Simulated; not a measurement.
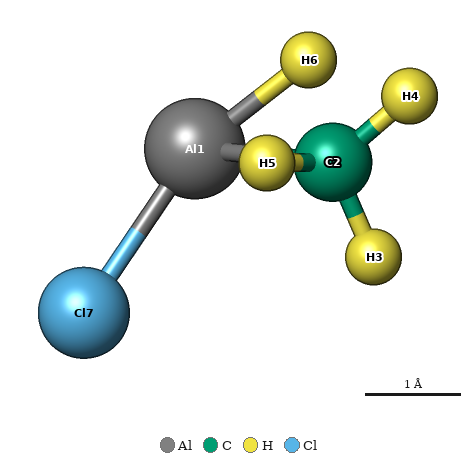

The input geometry (ball-and-stick view, seen at a tilt; atoms are numbered from 1 in the order of the input). Sticks mark near contacts.

Molecular dynamics of CH$_{4}$AlCl (part 1 of 5)

CH$_{4}$AlCl, computed with RHF/def2-SVP.

It belongs to a series of runs on one base structure; here: dynamics from the highest image of the converged band. Figures and captions count atoms from 1; the log counts them from 0 in places.

### The input
```yaml
crystal:
  periodic: [false, false, false]
  atoms:
    - { symbol: Al, position_ang: [0.46888, -0.048465, -0.504213] }
    - { symbol: C, position_ang: [1.150652, -0.042727, 1.591996] }
    - { symbol: H, position_ang: [0.443995, -0.735108, 2.065283] }
    - { symbol: H, position_ang: [2.154166, -0.266613, 1.956115] }
    - { symbol: H, position_ang: [0.911344, 0.994888, 1.85885] }
    - { symbol: H, position_ang: [1.873284, -0.372184, 0.110777] }
    - { symbol: Cl, position_ang: [-1.562721, 0.470209, -0.297808] }
basis:
  gaussian: { orbitals: def2-SVP }
hamiltonian:
  xc: hf
md:
  timestep: 0.5
  n_steps: 200
  ensemble: nve
  temperature: 300.0
  initial_velocities: maxwell_boltzmann
  seed: 3213
```

Hardware: 1 thread of Arm Neoverse V1, 24 GiB of memory available, shared host.

Run as:
```bash
dft run input.yaml --threads 1 --pin off --max-ram 2048MiB --backend cpu --events-out ev --progress --plain --runs-dir out
```

### The program's output
```
Engine: dft, aarch64-unknown-linux-gnu
Functional definition: HF
  exchange = exact_x
  correlation = 0
727 factors; integrals over basis functions are off by at most 5.2e-4 eV
mean field evaluation 1: about -20168.7594 eV, gradient 2.7e1 eV
mean field evaluation 2: about -20168.7955 eV, gradient 2.7e1 eV
mean field evaluation 4: about -20171.2159 eV, gradient 2.5e0 eV
mean field evaluation 8: about -20171.2664 eV, gradient 7.1e-4 eV
mean field -20171.26636820 eV, -741.2803664560 hartree, gradient 2.4e-5 eV, S^2 0.000000; 0 other end points of the search recorded, 0 dependent functions left out
the calculation of the forces begins
reference -20171.26636820 eV, -741.2803664560 hartree; 20, 20 occupied and 50, 50 virtual orbitals, 727 factors
md step     0: t =     0.00 fs  T =   300.0 K  F+E_penalty+E_count = -20171.26636820 eV  E_kin = 0.193890 eV  conserved = -20171.07247820 eV  (34 SCF iters)
these checks for a lower state are left out or cut short: starts, cluster_reference, orbital_swaps, neighbouring_geometries, increment
727 factors; integrals over basis functions are off by at most 5.4e-4 eV
mean field evaluation 16: about -20171.2632 eV, gradient 1.5e-5 eV
mean field -20171.26317507 eV, -741.2802491106 hartree, gradient 2.0e-5 eV, S^2 0.000000; 0 other end points of the search recorded, 0 dependent functions left out
the calculation of the forces begins
reference -20171.26317507 eV, -741.2802491106 hartree; 20, 20 occupied and 50, 50 virtual orbitals, 727 factors
md step     1: t =     0.50 fs  T =   295.1 K  F+E_penalty+E_count = -20171.26317507 eV  E_kin = 0.190744 eV  conserved = -20171.07243097 eV  (30 SCF iters)
[... from here on the SCF iterations and repeated set-up lines of each step are left out, up to the last step ...]
md step     2: t =     1.00 fs  T =   281.8 K  F+E_penalty+E_count = -20171.25441749 eV  E_kin = 0.182153 eV  conserved = -20171.07226401 eV  (30 SCF iters)
md step     3: t =     1.50 fs  T =   264.2 K  F+E_penalty+E_count = -20171.24275239 eV  E_kin = 0.170722 eV  conserved = -20171.07203054 eV  (30 SCF iters)
md step     4: t =     2.00 fs  T =   247.6 K  F+E_penalty+E_count = -20171.23182935 eV  E_kin = 0.160007 eV  conserved = -20171.07182216 eV  (30 SCF iters)
md step     5: t =     2.50 fs  T =   237.0 K  F+E_penalty+E_count = -20171.22488235 eV  E_kin = 0.153158 eV  conserved = -20171.07172461 eV  (30 SCF iters)
md step     6: t =     3.00 fs  T =   234.7 K  F+E_penalty+E_count = -20171.22343275 eV  E_kin = 0.151665 eV  conserved = -20171.07176735 eV  (30 SCF iters)
md step     7: t =     3.50 fs  T =   239.7 K  F+E_penalty+E_count = -20171.22684445 eV  E_kin = 0.154939 eV  conserved = -20171.07190591 eV  (28 SCF iters)
md step     8: t =     4.00 fs  T =   249.0 K  F+E_penalty+E_count = -20171.23298934 eV  E_kin = 0.160938 eV  conserved = -20171.07205145 eV  (28 SCF iters)
md step     9: t =     4.50 fs  T =   259.1 K  F+E_penalty+E_count = -20171.23959436 eV  E_kin = 0.167473 eV  conserved = -20171.07212173 eV  (28 SCF iters)
md step    10: t =     5.00 fs  T =   268.4 K  F+E_penalty+E_count = -20171.24551727 eV  E_kin = 0.173442 eV  conserved = -20171.07207566 eV  (29 SCF iters)
md step    11: t =     5.50 fs  T =   277.7 K  F+E_penalty+E_count = -20171.25141872 eV  E_kin = 0.179503 eV  conserved = -20171.07191559 eV  (28 SCF iters)
md step    12: t =     6.00 fs  T =   291.0 K  F+E_penalty+E_count = -20171.25976683 eV  E_kin = 0.188098 eV  conserved = -20171.07166891 eV  (29 SCF iters)
md step    13: t =     6.50 fs  T =   314.2 K  F+E_penalty+E_count = -20171.27444154 eV  E_kin = 0.203077 eV  conserved = -20171.07136453 eV  (30 SCF iters)
md step    14: t =     7.00 fs  T =   354.7 K  F+E_penalty+E_count = -20171.30028659 eV  E_kin = 0.229268 eV  conserved = -20171.07101826 eV  (29 SCF iters)
md step    15: t =     7.50 fs  T =   421.2 K  F+E_penalty+E_count = -20171.34285781 eV  E_kin = 0.272231 eV  conserved = -20171.07062708 eV  (28 SCF iters)
md step    16: t =     8.00 fs  T =   523.4 K  F+E_penalty+E_count = -20171.40847574 eV  E_kin = 0.338302 eV  conserved = -20171.07017412 eV  (36 SCF iters)
md step    17: t =     8.50 fs  T =   672.9 K  F+E_penalty+E_count = -20171.50452484 eV  E_kin = 0.434874 eV  conserved = -20171.06965046 eV  (36 SCF iters)
md step    18: t =     9.00 fs  T =   882.8 K  F+E_penalty+E_count = -20171.63969021 eV  E_kin = 0.570582 eV  conserved = -20171.06910863 eV  (35 SCF iters)
md step    19: t =     9.50 fs  T =  1167.5 K  F+E_penalty+E_count = -20171.82335368 eV  E_kin = 0.754587 eV  conserved = -20171.06876714 eV  (36 SCF iters)
md step    20: t =    10.00 fs  T =  1537.1 K  F+E_penalty+E_count = -20172.06261798 eV  E_kin = 0.993444 eV  conserved = -20171.06917441 eV  (35 SCF iters)
md step    21: t =    10.50 fs  T =  1985.5 K  F+E_penalty+E_count = -20172.35461300 eV  E_kin = 1.283226 eV  conserved = -20171.07138678 eV  (35 SCF iters)
md step    22: t =    11.00 fs  T =  2467.3 K  F+E_penalty+E_count = -20172.67167199 eV  E_kin = 1.594641 eV  conserved = -20171.07703054 eV  (34 SCF iters)
md step    23: t =    11.50 fs  T =  2865.2 K  F+E_penalty+E_count = -20172.93951223 eV  E_kin = 1.851785 eV  conserved = -20171.08772748 eV  (33 SCF iters)
md step    24: t =    12.00 fs  T =  2968.9 K  F+E_penalty+E_count = -20173.02073363 eV  E_kin = 1.918820 eV  conserved = -20171.10191317 eV  (32 SCF iters)
md step    25: t =    12.50 fs  T =  2552.7 K  F+E_penalty+E_count = -20172.75646869 eV  E_kin = 1.649789 eV  conserved = -20171.10668014 eV  (30 SCF iters)
md step    26: t =    13.00 fs  T =  1687.4 K  F+E_penalty+E_count = -20172.16990764 eV  E_kin = 1.090587 eV  conserved = -20171.07932089 eV  (31 SCF iters)
md step    27: t =    13.50 fs  T =  1068.8 K  F+E_penalty+E_count = -20171.73075309 eV  E_kin = 0.690737 eV  conserved = -20171.04001600 eV  (32 SCF iters)
md step    28: t =    14.00 fs  T =  1438.1 K  F+E_penalty+E_count = -20171.98568548 eV  E_kin = 0.929444 eV  conserved = -20171.05624128 eV  (31 SCF iters)
md step    29: t =    14.50 fs  T =  2504.0 K  F+E_penalty+E_count = -20172.71644517 eV  E_kin = 1.618329 eV  conserved = -20171.09811618 eV  (21 SCF iters)
md step    30: t =    15.00 fs  T =  3387.5 K  F+E_penalty+E_count = -20173.29737123 eV  E_kin = 2.189355 eV  conserved = -20171.10801576 eV  (21 SCF iters)
md step    31: t =    15.50 fs  T =  3699.2 K  F+E_penalty+E_count = -20173.48705340 eV  E_kin = 2.390818 eV  conserved = -20171.09623573 eV  (31 SCF iters)
md step    32: t =    16.00 fs  T =  3564.9 K  F+E_penalty+E_count = -20173.38740743 eV  E_kin = 2.303977 eV  conserved = -20171.08343037 eV  (32 SCF iters)
md step    33: t =    16.50 fs  T =  3222.7 K  F+E_penalty+E_count = -20173.15851511 eV  E_kin = 2.082843 eV  conserved = -20171.07567212 eV  (31 SCF iters)
md step    34: t =    17.00 fs  T =  2838.8 K  F+E_penalty+E_count = -20172.90675407 eV  E_kin = 1.834684 eV  conserved = -20171.07206968 eV  (33 SCF iters)
md step    35: t =    17.50 fs  T =  2495.9 K  F+E_penalty+E_count = -20172.68383251 eV  E_kin = 1.613094 eV  conserved = -20171.07073890 eV  (33 SCF iters)
md step    36: t =    18.00 fs  T =  2226.7 K  F+E_penalty+E_count = -20172.50949345 eV  E_kin = 1.439127 eV  conserved = -20171.07036684 eV  (34 SCF iters)
md step    37: t =    18.50 fs  T =  2041.2 K  F+E_penalty+E_count = -20172.38948736 eV  E_kin = 1.319230 eV  conserved = -20171.07025748 eV  (34 SCF iters)
md step    38: t =    19.00 fs  T =  1942.6 K  F+E_penalty+E_count = -20172.32561130 eV  E_kin = 1.255496 eV  conserved = -20171.07011517 eV  (34 SCF iters)
md step    39: t =    19.50 fs  T =  1934.5 K  F+E_penalty+E_count = -20172.32013745 eV  E_kin = 1.250277 eV  conserved = -20171.06986082 eV  (35 SCF iters)
md step    40: t =    20.00 fs  T =  2023.1 K  F+E_penalty+E_count = -20172.37705260 eV  E_kin = 1.307528 eV  conserved = -20171.06952504 eV  (35 SCF iters)
md step    41: t =    20.50 fs  T =  2216.3 K  F+E_penalty+E_count = -20172.50160225 eV  E_kin = 1.432391 eV  conserved = -20171.06921161 eV  (33 SCF iters)
md step    42: t =    21.00 fs  T =  2521.4 K  F+E_penalty+E_count = -20172.69867845 eV  E_kin = 1.629564 eV  conserved = -20171.06911414 eV  (32 SCF iters)
md step    43: t =    21.50 fs  T =  2940.2 K  F+E_penalty+E_count = -20172.96985235 eV  E_kin = 1.900282 eV  conserved = -20171.06957010 eV  (34 SCF iters)
md step    44: t =    22.00 fs  T =  3461.5 K  F+E_penalty+E_count = -20173.30834286 eV  E_kin = 2.237192 eV  conserved = -20171.07115073 eV  (35 SCF iters)
md step    45: t =    22.50 fs  T =  4047.7 K  F+E_penalty+E_count = -20173.69079292 eV  E_kin = 2.616013 eV  conserved = -20171.07478029 eV  (32 SCF iters)
md step    46: t =    23.00 fs  T =  4615.4 K  F+E_penalty+E_count = -20174.06465692 eV  E_kin = 2.982931 eV  conserved = -20171.08172558 eV  (31 SCF iters)
md step    47: t =    23.50 fs  T =  5013.8 K  F+E_penalty+E_count = -20174.33304405 eV  E_kin = 3.240418 eV  conserved = -20171.09262645 eV  (31 SCF iters)
md step    48: t =    24.00 fs  T =  5030.8 K  F+E_penalty+E_count = -20174.35491192 eV  E_kin = 3.251404 eV  conserved = -20171.10350761 eV  (30 SCF iters)
md step    49: t =    24.50 fs  T =  4518.4 K  F+E_penalty+E_count = -20174.01976817 eV  E_kin = 2.920244 eV  conserved = -20171.09952372 eV  (30 SCF iters)
md step    50: t =    25.00 fs  T =  3701.0 K  F+E_penalty+E_count = -20173.45936334 eV  E_kin = 2.391938 eV  conserved = -20171.06742512 eV  (30 SCF iters)
md step    51: t =    25.50 fs  T =  3284.8 K  F+E_penalty+E_count = -20173.16520107 eV  E_kin = 2.122996 eV  conserved = -20171.04220549 eV  (30 SCF iters)
md step    52: t =    26.00 fs  T =  3732.0 K  F+E_penalty+E_count = -20173.47831488 eV  E_kin = 2.411964 eV  conserved = -20171.06635074 eV  (31 SCF iters)
md step    53: t =    26.50 fs  T =  4605.5 K  F+E_penalty+E_count = -20174.07407615 eV  E_kin = 2.976560 eV  conserved = -20171.09751569 eV  (31 SCF iters)
md step    54: t =    27.00 fs  T =  5218.7 K  F+E_penalty+E_count = -20174.47431676 eV  E_kin = 3.372843 eV  conserved = -20171.10147337 eV  (31 SCF iters)
md step    55: t =    27.50 fs  T =  5348.3 K  F+E_penalty+E_count = -20174.54810938 eV  E_kin = 3.456588 eV  conserved = -20171.09152099 eV  (30 SCF iters)
md step    56: t =    28.00 fs  T =  5123.1 K  F+E_penalty+E_count = -20174.39301788 eV  E_kin = 3.311053 eV  conserved = -20171.08196504 eV  (30 SCF iters)
md step    57: t =    28.50 fs  T =  4726.3 K  F+E_penalty+E_count = -20174.13073709 eV  E_kin = 3.054582 eV  conserved = -20171.07615538 eV  (30 SCF iters)
md step    58: t =    29.00 fs  T =  4283.6 K  F+E_penalty+E_count = -20173.84155091 eV  E_kin = 2.768505 eV  conserved = -20171.07304596 eV  (31 SCF iters)
md step    59: t =    29.50 fs  T =  3866.8 K  F+E_penalty+E_count = -20173.57037857 eV  E_kin = 2.499083 eV  conserved = -20171.07129578 eV  (32 SCF iters)
md step    60: t =    30.00 fs  T =  3517.2 K  F+E_penalty+E_count = -20173.34333596 eV  E_kin = 2.273174 eV  conserved = -20171.07016166 eV  (32 SCF iters)
md step    61: t =    30.50 fs  T =  3262.4 K  F+E_penalty+E_count = -20173.17782482 eV  E_kin = 2.108471 eV  conserved = -20171.06935402 eV  (32 SCF iters)
md step    62: t =    31.00 fs  T =  3122.0 K  F+E_penalty+E_count = -20173.08651566 eV  E_kin = 2.017718 eV  conserved = -20171.06879770 eV  (31 SCF iters)
md step    63: t =    31.50 fs  T =  3109.7 K  F+E_penalty+E_count = -20173.07826635 eV  E_kin = 2.009771 eV  conserved = -20171.06849530 eV  (32 SCF iters)
md step    64: t =    32.00 fs  T =  3232.9 K  F+E_penalty+E_count = -20173.15791334 eV  E_kin = 2.089430 eV  conserved = -20171.06848355 eV  (33 SCF iters)
md step    65: t =    32.50 fs  T =  3491.8 K  F+E_penalty+E_count = -20173.32559841 eV  E_kin = 2.256752 eV  conserved = -20171.06884635 eV  (32 SCF iters)
md step    66: t =    33.00 fs  T =  3877.0 K  F+E_penalty+E_count = -20173.57546923 eV  E_kin = 2.505704 eV  conserved = -20171.06976476 eV  (32 SCF iters)
md step    67: t =    33.50 fs  T =  4365.5 K  F+E_penalty+E_count = -20173.89305568 eV  E_kin = 2.821450 eV  conserved = -20171.07160530 eV  (35 SCF iters)
md step    68: t =    34.00 fs  T =  4912.7 K  F+E_penalty+E_count = -20174.25014557 eV  E_kin = 3.175098 eV  conserved = -20171.07504749 eV  (31 SCF iters)
md step    69: t =    34.50 fs  T =  5437.9 K  F+E_penalty+E_count = -20174.59567832 eV  E_kin = 3.514515 eV  conserved = -20171.08116353 eV  (31 SCF iters)
md step    70: t =    35.00 fs  T =  5805.1 K  F+E_penalty+E_count = -20174.84276645 eV  E_kin = 3.751861 eV  conserved = -20171.09090569 eV  (31 SCF iters)
md step    71: t =    35.50 fs  T =  5818.2 K  F+E_penalty+E_count = -20174.86260800 eV  E_kin = 3.760310 eV  conserved = -20171.10229841 eV  (31 SCF iters)
md step    72: t =    36.00 fs  T =  5300.8 K  F+E_penalty+E_count = -20174.52995575 eV  E_kin = 3.425904 eV  conserved = -20171.10405133 eV  (30 SCF iters)
md step    73: t =    36.50 fs  T =  4362.5 K  F+E_penalty+E_count = -20173.89790405 eV  E_kin = 2.819470 eV  conserved = -20171.07843429 eV  (31 SCF iters)
md step    74: t =    37.00 fs  T =  3648.4 K  F+E_penalty+E_count = -20173.40099437 eV  E_kin = 2.357955 eV  conserved = -20171.04303906 eV  (31 SCF iters)
md step    75: t =    37.50 fs  T =  3844.7 K  F+E_penalty+E_count = -20173.53854728 eV  E_kin = 2.484816 eV  conserved = -20171.05373112 eV  (32 SCF iters)
md step    76: t =    38.00 fs  T =  4756.8 K  F+E_penalty+E_count = -20174.16566052 eV  E_kin = 3.074315 eV  conserved = -20171.09134526 eV  (31 SCF iters)
md step    77: t =    38.50 fs  T =  5601.0 K  F+E_penalty+E_count = -20174.72492148 eV  E_kin = 3.619919 eV  conserved = -20171.10500202 eV  (31 SCF iters)
md step    78: t =    39.00 fs  T =  5940.7 K  F+E_penalty+E_count = -20174.93711905 eV  E_kin = 3.839478 eV  conserved = -20171.09764070 eV  (31 SCF iters)
md step    79: t =    39.50 fs  T =  5814.5 K  F+E_penalty+E_count = -20174.84455528 eV  E_kin = 3.757937 eV  conserved = -20171.08661877 eV  (24 SCF iters)
md step    80: t =    40.00 fs  T =  5418.4 K  F+E_penalty+E_count = -20174.58050184 eV  E_kin = 3.501927 eV  conserved = -20171.07857529 eV  (24 SCF iters)
md step    81: t =    40.50 fs  T =  4921.9 K  F+E_penalty+E_count = -20174.25476375 eV  E_kin = 3.181012 eV  conserved = -20171.07375223 eV  (30 SCF iters)
md step    82: t =    41.00 fs  T =  4434.5 K  F+E_penalty+E_count = -20173.93709556 eV  E_kin = 2.865997 eV  conserved = -20171.07109814 eV  (30 SCF iters)
md step    83: t =    41.50 fs  T =  4019.3 K  F+E_penalty+E_count = -20173.66740453 eV  E_kin = 2.597656 eV  conserved = -20171.06974821 eV  (31 SCF iters)
md step    84: t =    42.00 fs  T =  3709.7 K  F+E_penalty+E_count = -20173.46671455 eV  E_kin = 2.397576 eV  conserved = -20171.06913809 eV  (31 SCF iters)
md step    85: t =    42.50 fs  T =  3521.5 K  F+E_penalty+E_count = -20173.34488725 eV  E_kin = 2.275961 eV  conserved = -20171.06892663 eV  (31 SCF iters)
md step    86: t =    43.00 fs  T =  3460.5 K  F+E_penalty+E_count = -20173.30546325 eV  E_kin = 2.236515 eV  conserved = -20171.06894867 eV  (30 SCF iters)
md step    87: t =    43.50 fs  T =  3526.1 K  F+E_penalty+E_count = -20173.34809385 eV  E_kin = 2.278923 eV  conserved = -20171.06917127 eV  (31 SCF iters)
md step    88: t =    44.00 fs  T =  3712.6 K  F+E_penalty+E_count = -20173.46910670 eV  E_kin = 2.399465 eV  conserved = -20171.06964214 eV  (31 SCF iters)
md step    89: t =    44.50 fs  T =  4008.2 K  F+E_penalty+E_count = -20173.66093479 eV  E_kin = 2.590487 eV  conserved = -20171.07044762 eV  (31 SCF iters)
md step    90: t =    45.00 fs  T =  4393.2 K  F+E_penalty+E_count = -20173.91102328 eV  E_kin = 2.839306 eV  conserved = -20171.07171710 eV  (31 SCF iters)
md step    91: t =    45.50 fs  T =  4837.5 K  F+E_penalty+E_count = -20174.20018128 eV  E_kin = 3.126470 eV  conserved = -20171.07371092 eV  (31 SCF iters)
md step    92: t =    46.00 fs  T =  5294.9 K  F+E_penalty+E_count = -20174.49913899 eV  E_kin = 3.422120 eV  conserved = -20171.07701897 eV  (24 SCF iters)
md step    93: t =    46.50 fs  T =  5691.1 K  F+E_penalty+E_count = -20174.76083137 eV  E_kin = 3.678154 eV  conserved = -20171.08267785 eV  (24 SCF iters)
md step    94: t =    47.00 fs  T =  5905.9 K  F+E_penalty+E_count = -20174.90826220 eV  E_kin = 3.816960 eV  conserved = -20171.09130253 eV  (23 SCF iters)
md step    95: t =    47.50 fs  T =  5778.5 K  F+E_penalty+E_count = -20174.83401061 eV  E_kin = 3.734654 eV  conserved = -20171.09935635 eV  (24 SCF iters)
md step    96: t =    48.00 fs  T =  5216.6 K  F+E_penalty+E_count = -20174.46560933 eV  E_kin = 3.371487 eV  conserved = -20171.09412193 eV  (24 SCF iters)
md step    97: t =    48.50 fs  T =  4452.3 K  F+E_penalty+E_count = -20173.94366053 eV  E_kin = 2.877529 eV  conserved = -20171.06613122 eV  (24 SCF iters)
md step    98: t =    49.00 fs  T =  4100.4 K  F+E_penalty+E_count = -20173.69649088 eV  E_kin = 2.650116 eV  conserved = -20171.04637460 eV  (25 SCF iters)
md step    99: t =    49.50 fs  T =  4524.8 K  F+E_penalty+E_count = -20173.99259473 eV  E_kin = 2.924351 eV  conserved = -20171.06824366 eV  (24 SCF iters)
md step   100: t =    50.00 fs  T =  5316.8 K  F+E_penalty+E_count = -20174.53214998 eV  E_kin = 3.436220 eV  conserved = -20171.09593046 eV  (23 SCF iters)
md step   101: t =    50.50 fs  T =  5860.1 K  F+E_penalty+E_count = -20174.88744736 eV  E_kin = 3.787403 eV  conserved = -20171.10004442 eV  (24 SCF iters)
md step   102: t =    51.00 fs  T =  5945.7 K  F+E_penalty+E_count = -20174.93377096 eV  E_kin = 3.842727 eV  conserved = -20171.09104432 eV  (24 SCF iters)
md step   103: t =    51.50 fs  T =  5689.6 K  F+E_penalty+E_count = -20174.75894842 eV  E_kin = 3.677182 eV  conserved = -20171.08176600 eV  (29 SCF iters)
md step   104: t =    52.00 fs  T =  5269.5 K  F+E_penalty+E_count = -20174.48153373 eV  E_kin = 3.405683 eV  conserved = -20171.07585111 eV  (29 SCF iters)
md step   105: t =    52.50 fs  T =  4813.4 K  F+E_penalty+E_count = -20174.18356967 eV  E_kin = 3.110906 eV  conserved = -20171.07266321 eV  (30 SCF iters)
md step   106: t =    53.00 fs  T =  4394.7 K  F+E_penalty+E_count = -20173.91125038 eV  E_kin = 2.840262 eV  conserved = -20171.07098801 eV  (30 SCF iters)
md step   107: t =    53.50 fs  T =  4053.0 K  F+E_penalty+E_count = -20173.68954614 eV  E_kin = 2.619485 eV  conserved = -20171.07006106 eV  (31 SCF iters)
md step   108: t =    54.00 fs  T =  3810.9 K  F+E_penalty+E_count = -20173.53255368 eV  E_kin = 2.463007 eV  conserved = -20171.06954700 eV  (30 SCF iters)
md step   109: t =    54.50 fs  T =  3680.8 K  F+E_penalty+E_count = -20173.44823125 eV  E_kin = 2.378907 eV  conserved = -20171.06932467 eV  (30 SCF iters)
md step   110: t =    55.00 fs  T =  3668.3 K  F+E_penalty+E_count = -20173.44013049 eV  E_kin = 2.370799 eV  conserved = -20171.06933160 eV  (32 SCF iters)
md step   111: t =    55.50 fs  T =  3773.5 K  F+E_penalty+E_count = -20173.50829254 eV  E_kin = 2.438789 eV  conserved = -20171.06950326 eV  (31 SCF iters)
md step   112: t =    56.00 fs  T =  3992.5 K  F+E_penalty+E_count = -20173.65017750 eV  E_kin = 2.580379 eV  conserved = -20171.06979816 eV  (31 SCF iters)
```

The run behind this (7 atoms in its input) took 2.6 min on one thread of Arm Neoverse V1. The machine was shared, and the program was a development build.
